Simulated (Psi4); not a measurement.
**C3H8O2 (dimethoxymethane) at TPSSh/cc-pVDZ**

Aim: the energy change on altering one bond length of C3H8O2 (dimethoxymethane) at TPSSh/cc-pVDZ, from 2 runs. 

Program for the calculation: Psi4 1.11.

2 further runs of the same task are left out: 2 that didn't finish.

**1. The structure to begin with**

C3H8O2 has 13 atoms, charge 0, and is taken as a singlet. As SMILES, `COCOC`. Geometry: relaxed at PBE0-D4/def2-TZVP. This is one conformer, not always the lowest.

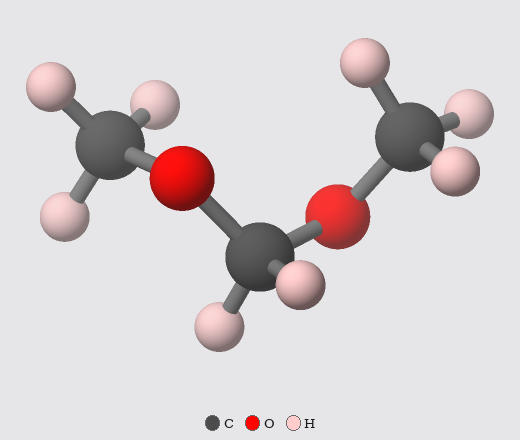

The structure, seen from a chosen angle (carbon dark grey, oxygen red, hydrogen pink).

**2. Energy and gradient at TPSSh/cc-pVDZ**

c3h8o2_ase.py reads:

```python
import numpy as np
from ase.calculators.psi4 import Psi4
from ase import Atoms

atoms = Atoms(['C', 'O', 'C', 'O', 'C', 'H', 'H', 'H', 'H', 'H', 'H', 'H', 'H'], positions=[
    [-1.024400, -0.789300, 1.349800],
    [0.262200, -0.255300, 1.139700],
    [0.811400, -0.614800, -0.087400],
    [0.154100, -0.062300, -1.182600],
    [0.296400, 1.336700, -1.267600],
    [-1.339600, -0.485400, 2.347600],
    [-1.007500, -1.886200, 1.298200],
    [-1.743500, -0.416400, 0.613700],
    [0.761800, -1.701400, -0.234500],
    [1.856200, -0.280600, -0.049300],
    [-0.214200, 1.657300, -2.175200],
    [1.355300, 1.620400, -1.333200],
    [-0.147600, 1.842600, -0.404500],
])
calc = Psi4(atoms=atoms, method='tpssh', basis='cc-pVDZ', memory='1600MB', num_threads=1, charge=0, multiplicity=1, label='psi4-calc')
calc.psi4.set_options({'puream': True, 'e_convergence': 1e-09, 'd_convergence': 1e-08, 'scf_type': 'pk', 'dft_radial_points': 99, 'dft_spherical_points': 590})
atoms.calc = calc

forces = atoms.get_forces()
print(f'energy: {atoms.get_potential_energy():.6f} eV')
print('forces / eV A^-1')
print(np.round(forces, 5))
```

Run with:

```
$ python c3h8o2_ase.py
```

psi4-calc.dat:

```text
[...]
  Running in c1 symmetry.
[...]
  Nuclear repulsion =  199.378638900933083
[...]
  Multiplicity = 1
[...]
  Nalpha       = 21
  Nbeta        = 21
[...]
    Number of basis functions: 110
[...]
   @RKS iter   1:  -269.30207256369886   -3.44671e-01   6.69665e-03 DIIS/ADIIS
[...]
   @RKS iter  12:  -269.57795775433789   -5.68434e-14   4.98206e-10 DIIS
[...]
    Orbital Energies [Eh]
    ---------------------
    Doubly Occupied:
       1A    -19.064356     2A    -19.064341     3A    -10.207764
       4A    -10.162352     5A    -10.162341     6A     -1.047269
       7A     -0.986968     8A     -0.710524     9A     -0.668333
      10A     -0.589694    11A     -0.485871    12A     -0.478062
      13A     -0.476519    14A     -0.416705    15A     -0.407712
      16A     -0.393293    17A     -0.357998    18A     -0.333954
      19A     -0.280203    20A     -0.250779    21A     -0.245069
[...]
  @RKS Final Energy:  -269.57795775433789
   => Energetics <=
    Nuclear Repulsion Energy =            199.3786389009330833
    One-Electron Energy =                -761.6744583102624802
    Two-Electron Energy =                 325.7740823278905395
    DFT Exchange-Correlation Energy =     -33.0562206728990162
    Empirical Dispersion Energy =           0.0000000000000000
    VV10 Nonlocal Energy =                  0.0000000000000000
    Total Energy =                       -269.5779577543378878
[...]
 Multipole Moments:
 ------------------------------------------------------------------------------------
     Multipole            Electronic (a.u.)      Nuclear  (a.u.)        Total (a.u.)
 ------------------------------------------------------------------------------------
 L = 1.  Multiply by 2.5417464519 to convert [e a0] to [Debye]
 Dipole X            :          1.0855642           -1.1557573           -0.0701932
 Dipole Y            :         -0.8203808            0.8734651            0.0530843
 Dipole Z            :         -0.1186269            0.1263321            0.0077051
 Magnitude           :                                                    0.0883425
[...]
  -Total Gradient:
     Atom            X                  Y                   Z
    ------   -----------------  -----------------  -----------------
       1        0.003326768246     0.001713976792    -0.000066356393
       2       -0.005438575813    -0.007945687927    -0.009484054262
       3       -0.004500475758     0.003429505705     0.000526376346
       4        0.007453614731     0.006406133641     0.009264873619
       5       -0.000732824957    -0.003637071634    -0.000262319501
       6        0.001340182943    -0.001955637942    -0.005688410744
       7        0.000290237735     0.006574105098     0.000326488351
       8        0.004176473900    -0.001840119996     0.004577320088
       9        0.000369311104     0.005386571916     0.001616043307
      10       -0.005278234347    -0.001691937087    -0.001096297047
      11        0.003014652202    -0.001328181494     0.005237142656
      12       -0.006266047645    -0.002080420644     0.000324370339
[...]
```

Standard output:

```text
energy: -7335.589872 eV
forces / eV A^-1
[[-0.17107 -0.08814  0.00341]
 [ 0.27966  0.40858  0.48769]
 [ 0.23142 -0.17635 -0.02707]
 [-0.38328 -0.32942 -0.47642]
 [ 0.03768  0.18703  0.01349]
 [-0.06891  0.10056  0.29251]
 [-0.01492 -0.33805 -0.01679]
 [-0.21476  0.09462 -0.23538]
 [-0.01899 -0.27699 -0.0831 ]
 [ 0.27142  0.087    0.05637]
 [-0.15502  0.0683  -0.2693 ]
 [ 0.32221  0.10698 -0.01668]
 [-0.11403  0.1548   0.27111]]
```

Run time: 2.7 min. Hardware: 1 thread of Intel Xeon Platinum 8259CL at 2.50GHz (Skylake/Cascade Lake), shared host; peak memory 0.62 GiB.

**3. The distorted shape at the same level**

c3h8o2.xyz reads:

```xyz
13
C3H8O2
C     -2.278119    -1.190327     1.304081
O     -0.991519    -0.656327     1.093981
C     -0.442319    -1.015827    -0.133119
O     -1.099619    -0.463327    -1.228319
C     -0.957319     0.935673    -1.313319
H     -2.593319    -0.886427     2.301881
H     -2.261219    -2.287227     1.252481
H     -2.997219    -0.817427     0.567981
H     -0.491919    -2.102427    -0.280219
H      1.856200    -0.280600    -0.049300
H     -1.467919     1.256273    -2.220919
H      0.101581     1.219373    -1.378919
H     -1.401319     1.441573    -0.450219
```

job.py reads:

```python
import psi4

psi4.set_memory('1600 MB')
psi4.set_num_threads(1)
psi4.core.set_output_file('run.log', False)

with open('c3h8o2.xyz') as f:
    atoms = ''.join(f.readlines()[2:])
geom = psi4.geometry('0 1\n' + atoms + 'symmetry c1\nno_reorient\nno_com')

psi4.set_options({
    'basis': 'cc-pVDZ',
    'reference': 'rks',
    'puream': True,
    'e_convergence': 1e-09,
    'd_convergence': 1e-08,
    'scf_type': 'pk',
    'dft_radial_points': 99,
    'dft_spherical_points': 590,
})

e, wfn = psi4.gradient('TPSSH', molecule=geom, return_wfn=True)
psi4.oeprop(wfn, 'MAYER_INDICES', 'WIBERG_LOWDIN_INDICES', 'DIPOLE')
print('gradient / Eh bohr^-1')
print(e.np.round(6))
print(f'energy = {wfn.energy():.10f} Eh')
```

Run with:

```
$ python job.py
```

run.log, shortened:

```text
[...]
  Running in c1 symmetry.
[...]
  Nuclear repulsion =  195.453959079594597
[...]
  Multiplicity = 1
[...]
  Nalpha       = 21
  Nbeta        = 21
[...]
    Number of basis functions: 110
[...]
   @RKS iter   1:  -269.00874915837773   -2.95874e-01   7.37830e-03 DIIS/ADIIS
[...]
   @RKS iter  13:  -269.42155444172835   -1.38130e-11   6.17220e-09 DIIS
[...]
    Orbital Energies [Eh]
    ---------------------
    Doubly Occupied:
       1A    -19.116941     2A    -19.094383     3A    -10.266812
       4A    -10.185699     5A    -10.178444     6A     -1.078567
       7A     -1.018843     8A     -0.725607     9A     -0.688947
      10A     -0.594611    11A     -0.506569    12A     -0.503382
      13A     -0.468345    14A     -0.433525    15A     -0.427141
      16A     -0.407870    17A     -0.358785    18A     -0.344498
      19A     -0.286193    20A     -0.271607    21A     -0.222675
[...]
  @RKS Final Energy:  -269.42155444172835
   => Energetics <=
    Nuclear Repulsion Energy =            195.4539590795945969
    One-Electron Energy =                -752.8792145075884719
    Two-Electron Energy =                 320.8459023398260115
    DFT Exchange-Correlation Energy =     -32.8422013535604762
    Empirical Dispersion Energy =           0.0000000000000000
    VV10 Nonlocal Energy =                  0.0000000000000000
    Total Energy =                       -269.4215544417283468
[...]
  -Total Gradient:
     Atom            X                  Y                   Z
    ------   -----------------  -----------------  -----------------
       1        0.009945153540     0.008367837815     0.000182816937
       2       -0.035475324929    -0.015750972038     0.012710811800
       3        0.023187460648    -0.006553954764    -0.000748791019
       4       -0.033457147344     0.013683859544    -0.016752772820
       5        0.004931826426    -0.018767245542     0.002644206173
       6       -0.000336282581    -0.002292213129    -0.005597196225
       7        0.000335984095     0.006005231696     0.000116092376
       8        0.003408817266    -0.002460173018     0.004632028011
       9       -0.015355279472     0.003762837901     0.001200969348
      10        0.042496301177     0.012441063255     0.002578597958
      11        0.004030437804    -0.000092154375     0.005017155542
      12       -0.005469474707     0.003237210984    -0.001017923744
[...]
```

The script printed:

```text
gradient / Eh bohr^-1
[[ 9.9450e-03  8.3680e-03  1.8300e-04]
 [-3.5475e-02 -1.5751e-02  1.2711e-02]
 [ 2.3187e-02 -6.5540e-03 -7.4900e-04]
 [-3.3457e-02  1.3684e-02 -1.6753e-02]
 [ 4.9320e-03 -1.8767e-02  2.6440e-03]
 [-3.3600e-04 -2.2920e-03 -5.5970e-03]
 [ 3.3600e-04  6.0050e-03  1.1600e-04]
 [ 3.4090e-03 -2.4600e-03  4.6320e-03]
 [-1.5355e-02  3.7630e-03  1.2010e-03]
 [ 4.2496e-02  1.2441e-02  2.5790e-03]
 [ 4.0300e-03 -9.2000e-05  5.0170e-03]
 [-5.4690e-03  3.2370e-03 -1.0180e-03]
 [ 1.7500e-03 -1.5770e-03 -4.9630e-03]]
energy = -269.4215544417 Eh
```

Run time: 2.9 min. Hardware: 1 thread of Intel Xeon Platinum 8259CL at 2.50GHz (Skylake/Cascade Lake), shared host; peak memory 0.61 GiB.

**4. Outcome**

Level: TPSSh/cc-pVDZ.

| quantity | value |
| --- | --- |
| first shape: total energy | -269.57796 Eh |
| first shape: dipole moment | 0.22 D |
| first shape: HOMO energy | -6.67 eV |
| first shape: LUMO energy | 1.86 eV |
| first shape: HOMO–LUMO gap | 8.53 eV |
| first shape: largest force on an atom | 0.695 eV/Å |
| distorted shape: total energy | -269.42155 Eh |
| distorted shape: dipole moment | 3.00 D |
| distorted shape: HOMO energy | -6.06 eV |
| distorted shape: LUMO energy | -2.98 eV |
| distorted shape: HOMO–LUMO gap | 3.08 eV |
| distorted shape: largest force on an atom | 2.281 eV/Å |
| energy change with the C3–H10 bond stretched from 1.098 to 2.415 Å | 4.256 eV |

One bond (distorted shape) is far stretched, which a spin-restricted single reference describes badly; a broken-symmetry solution may lie lower. With the C3–H10 bond stretched from 1.098 to 2.415 Å the energy rises by 4.26 eV (411 kJ/mol). The first shape isn't relaxed at this level, so the change isn't measured from a minimum. A restricted reference can't describe the breaking bond well at this length. The largest force (first shape) is 0.69 eV/Å: the shape isn't a stationary point for this species at this level.
